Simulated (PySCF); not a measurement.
## Run report: Ru$_{2}$O$_{4}$, frequency calculation

The run: frequency calculation of Ru$_{2}$O$_{4}$. Method and program: RKS-based PBE0, Ru def2-TZVP with ECP28, O def2-TZVP; non-relativistic Hamiltonian with a scalar-relativistic core potential; density fitting (PySCF 2.14.0).

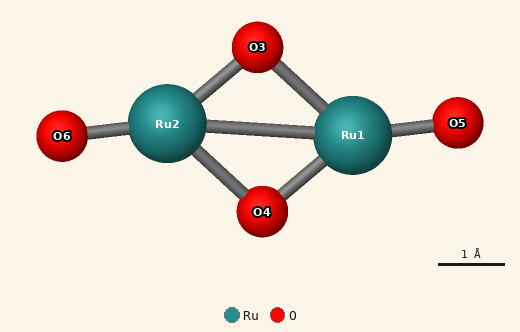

*The structure (ball-and-stick view, seen on its broad side; atoms are numbered from 1 in the order of the input). Sticks mark near contacts.*

Bond lengths as drawn: O–Ru 1.62 to 1.99 Å and Ru–Ru 2.84 Å.

Input:
```python
from pyscf import gto, scf, dft
mol = gto.M(atom='''
Ru     1.419205    -0.055821    -0.017543
Ru    -1.419205     0.055821     0.017543
O     -0.084131     1.242328    -0.148307
O      0.084131    -1.242328     0.148307
O      3.017486     0.170334    -0.072137
O     -3.017486    -0.170334     0.072137''',
    basis={'Ru': 'def2-TZVP', 'O': 'def2-TZVP'},
    ecp={'Ru': 'def2-TZVP'},
    charge=0, spin=0)
mf = dft.RKS(mol, xc='PBE0')
mf.grids.atom_grid = (75, 302)
aux = {'Ru': 'def2-universal-JKFIT', 'O': 'def2-universal-JKFIT'}
mf = mf.density_fit(auxbasis=aux)
mf.conv_tol = 1e-09
mf.diis_space = 10
mf.max_cycle = 60
mf.verbose = 4
mf.kernel()
```

The script is an equivalent of the set-up of the self-consistent field. The run itself was carried out by a driver, which started from the orbitals of the step before it where there was one and computed the further properties.

Command:
```bash
OMP_NUM_THREADS=4 python axn.py task.json out
```

Log:
```
init E= -490.458472454138
  HOMO = -0.250314642085784  LUMO = -0.152967186960875  gap/eV = 2.64896
cycle= 1 E= -490.458472453346  delta_E= 7.92e-10  |g|= 7.04e-05  |ddm|= 3.89e-05
  HOMO = -0.250315445581661  LUMO = -0.152967527998349  gap/eV = 2.64897
cycle= 2 E= -490.458472442785  delta_E= 1.06e-08  |g|= 0.000257  |ddm|= 0.000142
  HOMO = -0.2503147688963  LUMO = -0.152967249414892  gap/eV = 2.64896
cycle= 3 E= -490.4584724542  delta_E= -1.14e-08  |g|= 5.45e-06  |ddm|= 0.000113
  HOMO = -0.250314880737326  LUMO = -0.152967297179618  gap/eV = 2.64896
cycle= 4 E= -490.458472454205  delta_E= -5.34e-12  |g|= 1.32e-06  |ddm|= 3.09e-06
  HOMO = -0.250314694859018  LUMO = -0.152967195395041  gap/eV = 2.64896
Extra cycle  E= -490.4584724542  delta_E= 4.55e-12  |g|= 5.09e-06  |ddm|= 3.88e-06
converged SCF energy = -490.4584724542
```

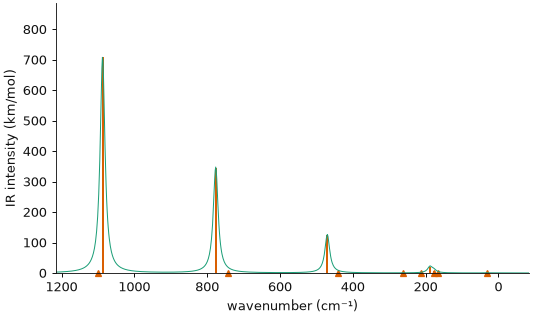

*Harmonic infrared spectrum, unscaled: sticks (degenerate modes added up, dark ones marked on the axis) with a Lorentzian envelope of 16 cm⁻¹ full width, scaled to the tallest stick.*

12 modes from 32 to 1099 cm⁻¹, none imaginary. The strongest line is at 1087 cm⁻¹ (708 km/mol). All modes, in cm⁻¹ (km/mol): 32 (0.6), 166 (0.0), 177 (8.0), 188 (20), 214 (0.0), 262 (0.0), 440 (0.0), 470 (126), 743 (0.0), 776 (346), 1087 (708), 1099 (0.0).

Results in brief:

| quantity | value |
| --- | --- |
| outcome | converged |
| total energy | −490.458472 hartree |
| HOMO | −6.81 eV |
| LUMO | −4.16 eV |
| zero-point energy | 0.012883 hartree |
| dipole moment | 0.00 D |
| wavenumbers, lowest and highest | 32 and 1099 cm⁻¹ |
| hardware | 4 threads of Intel Xeon (Sapphire Rapids), 64 GiB of memory available, shared host |
| wall time | 7 min (CPU time 22 min) |
| peak memory | 3 GiB |
